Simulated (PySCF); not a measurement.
**Geometry relaxation, with input and output: SiH4O2**

- system: SiH4O2, SMILES O[SiH2]O
- method: PBE0-D3(BJ)/def2-SVP geometry optimisation, gas phase (PySCF 2.14.0)

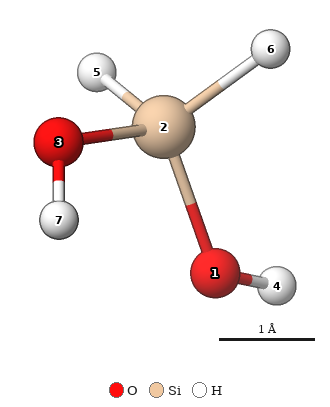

The starting structure (ball-and-stick view, seen at a tilt; atoms are numbered from 1 in the order of the input). Bond lengths as drawn: H–O 0.95 to 0.97 Å, H–Si 1.46 Å and O–Si 1.63 to 1.67 Å.

Input file:
```
{"job": {"xc": "PBE0", "basis": "def2-SVP", "d3": "d3bj", "grid": 1, "shake": 0.01, "kind": "geom"}, "charge": 0, "multiplicity": 1}
O      1.080780    -0.759650    -0.155290
Si    -0.075040     0.422310     0.051530
O     -1.512520    -0.316640    -0.158220
H      2.018940    -0.520060    -0.106240
H      0.016410     1.444590    -0.988250
H      0.030320     0.967940     1.406790
H     -1.524930    -1.267590    -0.100240
```

The first line tells a small driver script what to run in PySCF; the rest is the geometry in Å.

Run as:
```bash
OMP_NUM_THREADS=1 python <driver script> task.json out
```

The program's output:
```
step   0  E = -441.92530361  max force = 0.013831
step   1  E = -441.92711170  max force = 0.004430
step   2  E = -441.92724410  max force = 0.001305
step   3  E = -441.92733285  max force = 0.002126
step   4  E = -441.92750864  max force = 0.003296
step   5  E = -441.92771037  max force = 0.003845
step   6  E = -441.92787407  max force = 0.003017
step   7  E = -441.92802622  max force = 0.000720
step   8  E = -441.92803278  max force = 0.000434
optimisation converged
```

Trajectory as extended XYZ (Å, eV, eV/Å), 9 frames, from step=0 to step=8:
```
7
Properties=species:S:1:pos:R:3:forces:R:3 step=0 energy=-12025.40003
O     1.0808   -0.7597   -0.1553    0.4749   0.1363  -0.0142
Si   -0.0750    0.4223    0.0515    0.5496  -0.5466  -0.1224
O    -1.5125   -0.3166   -0.1582   -0.7112   0.0325  -0.1450
H     2.0189   -0.5201   -0.1062   -0.4796  -0.1109   0.0011
H     0.0164    1.4446   -0.9882    0.1149   0.5682  -0.2559
H     0.0303    0.9679    1.4068    0.0758   0.3787   0.4595
H    -1.5249   -1.2676   -0.1002   -0.0244  -0.4581   0.0768
7
Properties=species:S:1:pos:R:3:forces:R:3 step=1 energy=-12025.44923
O     1.0963   -0.7560   -0.1571   -0.2227  -0.0417  -0.1329
Si   -0.0715    0.4164   -0.0046    0.0328   0.0630   0.1006
O    -1.5132   -0.3379   -0.2918   -0.0128  -0.0710  -0.0794
H     1.9634   -0.6021    0.2135    0.2278   0.0536   0.1235
H     0.0909    1.5240   -0.9883   -0.0538  -0.0550  -0.0505
H    -0.0210    1.0198    1.3655    0.0194  -0.0661   0.0100
H    -1.5102   -1.2957   -0.1840    0.0094   0.1172   0.0286
7
Properties=species:S:1:pos:R:3:forces:R:3 step=2 energy=-12025.45283
O     1.0990   -0.7537   -0.1594    0.0345  -0.0076  -0.0272
Si   -0.0706    0.4163   -0.0027    0.0181   0.0506   0.0332
O    -1.5125   -0.3333   -0.2994   -0.0121  -0.0028  -0.0671
H     1.9678   -0.5971    0.2194   -0.0239   0.0055   0.0190
H     0.0798    1.5167   -0.9952   -0.0236  -0.0125  -0.0124
H    -0.0169    1.0074    1.3715    0.0174  -0.0336   0.0098
H    -1.5119   -1.2879   -0.1810   -0.0104   0.0004   0.0447
7
Properties=species:S:1:pos:R:3:forces:R:3 step=3 energy=-12025.45525
O     1.1057   -0.7486   -0.1668    0.1093   0.0137  -0.0013
Si   -0.0688    0.4163   -0.0052   -0.0114   0.0007  -0.0090
O    -1.5106   -0.3311   -0.3122    0.0124   0.0245  -0.0566
H     1.9679   -0.5901    0.2299   -0.0958  -0.0178  -0.0145
H     0.0692    1.5153   -1.0002   -0.0049   0.0151   0.0196
H    -0.0111    0.9881    1.3761    0.0123   0.0046   0.0080
H    -1.5177   -1.2815   -0.1684   -0.0219  -0.0409   0.0538
7
Properties=species:S:1:pos:R:3:forces:R:3 step=4 energy=-12025.46003
O     1.1277   -0.7328   -0.1925    0.1695   0.0602   0.0346
Si   -0.0641    0.4139   -0.0157   -0.0533  -0.0964  -0.0675
O    -1.5029   -0.3325   -0.3474    0.0662   0.0441  -0.0315
H     1.9660   -0.5761    0.2571   -0.1614  -0.0515  -0.0614
H     0.0456    1.5207   -1.0032    0.0223   0.0545   0.0587
H    -0.0003    0.9422    1.3822   -0.0015   0.0600   0.0045
H    -1.5373   -1.2670   -0.1272   -0.0418  -0.0710   0.0626
7
Properties=species:S:1:pos:R:3:forces:R:3 step=5 energy=-12025.46552
O     1.1779   -0.6952   -0.2445    0.1889   0.1129   0.0981
Si   -0.0546    0.4050   -0.0370   -0.0845  -0.1977  -0.1437
O    -1.4811   -0.3496   -0.4100    0.1036   0.0475   0.0406
H     1.9605   -0.5588    0.3043   -0.1805  -0.0792  -0.1254
H     0.0021    1.5359   -0.9977    0.0673   0.0867   0.0833
H     0.0127    0.8644    1.3853   -0.0361   0.1080   0.0021
H    -1.5828   -1.2333   -0.0472   -0.0586  -0.0781   0.0449
7
Properties=species:S:1:pos:R:3:forces:R:3 step=6 energy=-12025.46997
O     1.1921   -0.6841   -0.2586    0.1058   0.0931   0.0702
Si   -0.0529    0.4005   -0.0437   -0.0593  -0.1551  -0.1041
O    -1.4754   -0.3589   -0.4201    0.0880   0.0306   0.0385
H     1.9599   -0.5613    0.3109   -0.1112  -0.0600  -0.0855
H     0.0026    1.5445   -0.9890    0.0452   0.0549   0.0585
H     0.0054    0.8556    1.3814   -0.0268   0.0792  -0.0012
H    -1.5970   -1.2279   -0.0276   -0.0417  -0.0426   0.0237
7
Properties=species:S:1:pos:R:3:forces:R:3 step=7 energy=-12025.47412
O     1.2090   -0.6697   -0.2769   -0.0370   0.0278  -0.0081
Si   -0.0505    0.3934   -0.0525   -0.0010  -0.0098   0.0041
O    -1.4668   -0.3722   -0.4289    0.0168  -0.0084   0.0021
H     1.9597   -0.5778    0.3149    0.0235  -0.0177   0.0194
H     0.0142    1.5587   -0.9712   -0.0065  -0.0066  -0.0082
H    -0.0136    0.8585    1.3722    0.0079  -0.0007  -0.0022
H    -1.6172   -1.2224   -0.0045   -0.0038   0.0153  -0.0071
7
Properties=species:S:1:pos:R:3:forces:R:3 step=8 energy=-12025.47429
O     1.2170   -0.6626   -0.2828   -0.0123   0.0223   0.0021
Si   -0.0483    0.3923   -0.0554    0.0020  -0.0048  -0.0006
O    -1.4616   -0.3755   -0.4381    0.0013  -0.0024   0.0133
H     1.9580   -0.5832    0.3233    0.0058  -0.0161   0.0059
H     0.0088    1.5603   -0.9706    0.0043  -0.0052  -0.0078
H    -0.0120    0.8503    1.3718   -0.0007   0.0001  -0.0036
H    -1.6272   -1.2131    0.0049   -0.0004   0.0060  -0.0094
```

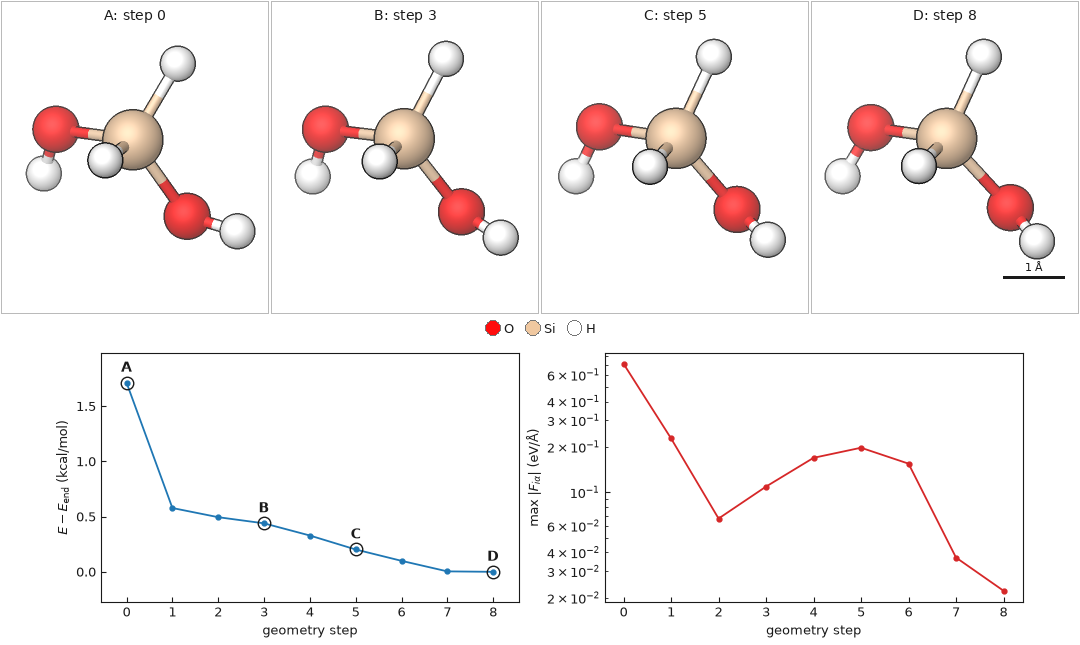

Frames of the relaxation (ball-and-stick view, seen at a tilt) above the curves, on which the letters mark them (steps are counted from 0).

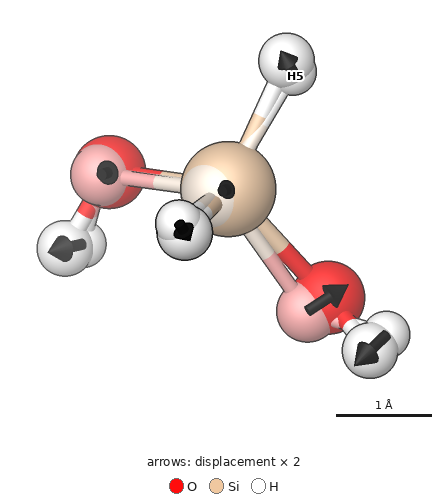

Start (faint) and end (solid) with the displacements as black arrows, magnified 2 times (ball-and-stick view, seen at a tilt). The two geometries are laid on each other by the best rigid fit. The largest move after the best rigid fit is that of H4, 0.28 Å. By element the largest moves are H 0.28 Å, O 0.27 Å, Si 0.11 Å. Among the contacts that change: Si2–H6 1.465 → 1.499 Å, Si2–H5 1.461 → 1.485 Å, Si2–O3 1.630 → 1.653 Å, O3–H7 0.953 → 0.962 Å. Among the angles that change: O1–Si2–O3 105.9° → 108.9°, H5–Si2–H6 113.2° → 110.2°, Si2–O1–H4 119.3° → 116.6°. Over 8 geometry steps the energy falls by 1.71 kcal/mol. The largest force component goes from 0.71 to 0.022 eV/Å. (Atoms are counted from 1 in the order of the input.)

Key numbers:

- outcome: converged
- total energy: −441.928033 hartree
- dipole moment: 2.26 D
- point group: C1
- hardware: 1 CPU thread, shared host
- wall time: 16 s
- peak memory: 0.3 GiB

Hardware: one thread of AMD EPYC. The machine was shared with other jobs.
